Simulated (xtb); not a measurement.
## C9H21Al: polarizability calculation

C9H21Al, SMILES CC(C)[CH2][Al]([CH3])[CH2]C(C)C, computed with PTB (xtb 6.7.1 later snapshot).

The geometry comes from this level: PBE0-D4/def2-TZVP.

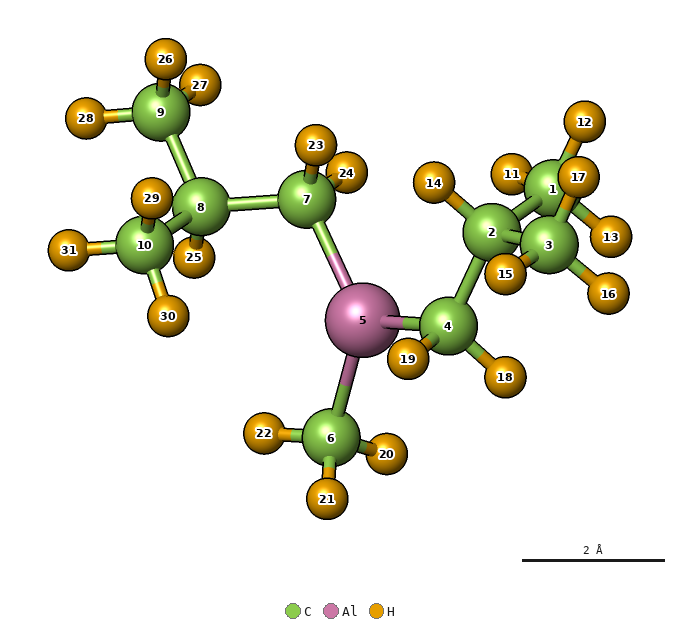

The structure (ball-and-stick view, seen at a tilt; atoms are numbered from 1 in the order of the input). Sticks mark near contacts.

## Key numbers

| quantity | value |
| --- | --- |
| outcome | converged |
| electrons treated | 60 |
| HOMO | −10.36 eV |
| LUMO | 1.69 eV |
| dipole moment | 0.09 D |
| hardware | 1 thread of Arm Neoverse V1, 24 GiB of memory available, shared host |
| peak memory | 0.076 GiB |

## Input (geom.xyz)
```
31

C     -1.880600     0.098700     2.301000
C     -0.372300     0.187500     2.488700
C     -0.031200     0.404900     3.957600
C      0.223400     1.277300     1.596000
Al     0.013800     1.050700    -0.346900
C      0.308500     2.590500    -1.524300
C     -0.466200    -0.692600    -1.131000
C      0.339100    -1.042500    -2.385600
C     -0.067500    -2.388700    -2.970700
C      1.832600    -1.020000    -2.086900
H     -2.144600    -0.134400     1.264100
H     -2.322100    -0.676300     2.933100
H     -2.355900     1.050400     2.561600
H      0.055800    -0.778500     2.188200
H      1.050400     0.440200     4.110300
H     -0.446200     1.355000     4.309600
H     -0.436000    -0.391500     4.589400
H     -0.188800     2.254700     1.888000
H      1.303200     1.369400     1.791100
H     -0.604300     3.196200    -1.583400
H      1.093400     3.253800    -1.148100
H      0.566800     2.307200    -2.548200
H     -0.332700    -1.485200    -0.381500
H     -1.539700    -0.700600    -1.368100
H      0.141900    -0.275400    -3.146100
H      0.122800    -3.191600    -2.251200
H     -1.133300    -2.406500    -3.211100
H      0.489200    -2.618700    -3.884300
H      2.078800    -1.737600    -1.297400
H      2.164600    -0.028900    -1.751600
H      2.429400    -1.274600    -2.966700
```

## File .CHRG
```
0
```

## File .UHF
```
0
```

Command:
```bash
xtb geom.xyz --alpha --ptb > run.log 2> xtb.err
```

## Log
```
* xtb version 6.7.1
   ID    Z sym.   atoms
    1    6 C      1-4, 6-10
    2   13 Al     5
    3    1 H      11-31

           -------------------------------------------------
          |                Calculation Setup                |
           -------------------------------------------------

          program call               : xtb geom.xyz --alpha --ptb
          coordinate file            : geom.xyz
          omp threads                :                     1

           -------------------------------------------------
          |                      P T B                      |
           -------------------------------------------------

                              @@@ @

          ...................................................
          :                      SETUP                      :
          :.................................................:
          :  # atomic orbitals                 235          :
          :  # shells                          113          :
          :  # electrons                        60          :
          :  # open shells                       0          :
          :  max. iterations                     2          :
          :  Hamiltonian                       PTB          :
          :  PC potential                    false          :
          :  electronic temp.          300.0000000     K    :
          :  -> integral cutoff          0.2500000E+02      :
          :  verbosity level                     2          :
          ...................................................

          --- Calculation progress: ---
              1st iteration...
              2nd iteration...
          --- Two-step SCF done. ---

           -------------------------------------------------
          |                Property Printout                |
           -------------------------------------------------

    * Orbital Energies and Occupations

         #    Occupation            Energy/Eh            Energy/eV
      -------------------------------------------------------------
         1        2.0000           -1.0067510             -27.3951
       ...           ...                  ...                  ...
        18        2.0000           -0.4953675             -13.4796
        19        2.0000           -0.4892285             -13.3126
        20        2.0000           -0.4887131             -13.2986
        21        2.0000           -0.4867073             -13.2440
        22        2.0000           -0.4858660             -13.2211
        23        2.0000           -0.4675661             -12.7231
        24        2.0000           -0.4624891             -12.5850
        25        2.0000           -0.4432338             -12.0610
        26        2.0000           -0.4406568             -11.9909
        27        2.0000           -0.4301827             -11.7059
        28        2.0000           -0.4278912             -11.6435
        29        2.0000           -0.3932518             -10.7009
        30        2.0000           -0.3806794             -10.3588 (HOMO)
        31                          0.0621082               1.6901 (LUMO)
        32                          0.0830857               2.2609
        33                          0.1551315               4.2213
        34                          0.1852617               5.0412
        35                          0.2193814               5.9697
        36                          0.2293212               6.2401
        37                          0.2408860               6.5548
        38                          0.2484793               6.7615
        39                          0.2523641               6.8672
        40                          0.2556360               6.9562
        41                          0.2655873               7.2270
       ...                                ...                  ...
       235                        357.0810519            9716.6700
      -------------------------------------------------------------
                  HL-Gap            0.4427876 Eh           12.0489 eV
             Fermi-level            0.0000000 Eh            0.0000 eV

    * Atomic partial charges (q)     Shell populations (p)
    ------------------------------------------------------------------------------------
      #  sym   q                     1          2          3          4          5
    ------------------------------------------------------------------------------------
      1  C    -0.14697               0.53951    0.26473    2.21585    0.88558    0.24129
      2  C    -0.07913               0.52025    0.24006    2.14170    0.78088    0.39623
      3  C    -0.14311               0.53936    0.26597    2.21542    0.88455    0.23781
      4  C    -0.25722               0.55159    0.28146    2.20264    1.00852    0.21301
      5  Al    0.67950               0.53845    0.16741    0.97453    0.24799    0.39212
      6  C    -0.32791               0.55910    0.29617    2.21976    1.11668    0.13619
      7  C    -0.25110               0.54969    0.27984    2.20010    1.00992    0.21155
      8  C    -0.07879               0.52022    0.23997    2.14035    0.78129    0.39697
      9  C    -0.14256               0.53919    0.26596    2.21519    0.88449    0.23773
     10  C    -0.14789               0.54007    0.26477    2.21472    0.88619    0.24215
     11  H     0.04095               0.67619    0.13986    0.14301
     12  H     0.05458               0.67006    0.13476    0.14060
     13  H     0.05203               0.66900    0.13930    0.13967
     14  H     0.03634               0.68372    0.14529    0.13465
     15  H     0.05182               0.67118    0.13564    0.14137
     16  H     0.05081               0.66953    0.13952    0.14014
     17  H     0.05208               0.67095    0.13563    0.14134
     18  H     0.02881               0.67050    0.14366    0.15703
     19  H     0.03062               0.66938    0.14047    0.15953
     20  H     0.03723               0.66667    0.13374    0.16235
     21  H     0.03439               0.67035    0.13435    0.16091
     22  H     0.03218               0.66984    0.13829    0.15969
     23  H     0.02489               0.67114    0.14834    0.15562
     24  H     0.02909               0.66959    0.14296    0.15836
     25  H     0.03669               0.68394    0.14487    0.13450
     26  H     0.05097               0.66949    0.13949    0.14006
     27  H     0.05226               0.67093    0.13547    0.14134
     28  H     0.05203               0.67097    0.13565    0.14135
     29  H     0.05258               0.66843    0.13942    0.13958
     30  H     0.04003               0.67674    0.13970    0.14352
     31  H     0.05481               0.66986    0.13471    0.14062
    ------------------------------------------------------------------------------------
      total:   0.00000

Wiberg/Mayer (AO) data.
largest (>0.10) Wiberg bond orders for each atom

 ---------------------------------------------------------------------------
     #   Z sym  total        # sym  WBO       # sym  WBO       # sym  WBO
 ---------------------------------------------------------------------------
     1   6      3.978 --     2      1.015    11      0.995    12      0.982
                            13      0.981
     2   6      4.055 --     1      1.015     3      1.008     4      1.003
                            14      0.969
     3   6      3.962 --     2      1.008    15      0.984    17      0.983
                            16      0.979
     4   6      3.948 --     2      1.003    19      0.975    18      0.973
                             5      0.907
     5  13      2.818 --     6      0.910     7      0.908     4      0.907
     6   6      3.950 --    21      0.991    20      0.987    22      0.987
                             5      0.910
     7   6      3.941 --     8      1.002    24      0.976    23      0.971
                             5      0.908
     8   6      4.057 --    10      1.016     9      1.008     7      1.002
                            25      0.970
     9   6      3.961 --     8      1.008    27      0.983    28      0.983
                            26      0.979
    10   6      3.981 --     8      1.016    30      0.999    31      0.980
                            29      0.979
    11   1      1.013 --     1      0.995
    12   1      0.998 --     1      0.982
    13   1      1.005 --     1      0.981
    14   1      1.009 --     2      0.969
    15   1      1.000 --     3      0.984
    16   1      1.002 --     3      0.979
    17   1      1.003 --     3      0.983
    18   1      1.029 --     4      0.973
    19   1      1.033 --     4      0.975
    20   1      1.034 --     6      0.987
    21   1      1.029 --     6      0.991
    22   1      1.024 --     6      0.987
    23   1      1.023 --     7      0.971
    24   1      1.030 --     7      0.976
    25   1      1.007 --     8      0.970
    26   1      1.002 --     9      0.979
    27   1      1.000 --     9      0.983
    28   1      1.003 --     9      0.983
    29   1      1.005 --    10      0.979
    30   1      1.024 --    10      0.999
    31   1      0.998 --    10      0.980
 ---------------------------------------------------------------------------

Topologies differ in total number of bonds
Writing topology from bond orders to xtbtopo.mol

 --------------------------------------
    Molecular dipole moment (a.u.)
    X        Y        Z
 --------------------------------------
   -0.0153  -0.0229   0.0246
 --------------------------------------
    Total dipole moment (a.u. / Debye):
    0.0370   0.0940

 --------------------------------------
    Molecular quadrupole tensor: (a.u.)
         X         Y         Z
    X    3.3086
    Y   -3.8863   -1.4984
    Z    0.0029    0.0759   -1.8102

 --------------------------------------
    Numerical polarizability tensor: (a.u.)
         X         Y         Z
    X  115.8078    3.4213   -1.0945
    Y    3.4213  126.3505    2.4679
    Z   -1.0945    2.4679  136.3294
 --------------------------------------
    Total isotropic dipole polarizability (a.u. / Å³):
  126.1625  18.6954

------------------------------------------------------------------------
------------------------------------------------------------------------
 total:
 *  cpu-time:     0 d,  0 h,  0 min,  0.278 sec
 * ratio c/w:     1.000 speedup
 SCF:
 *  cpu-time:     0 d,  0 h,  0 min,  0.276 sec
 * ratio c/w:     1.000 speedup
```

## Standard error
```
normal termination of xtb
```
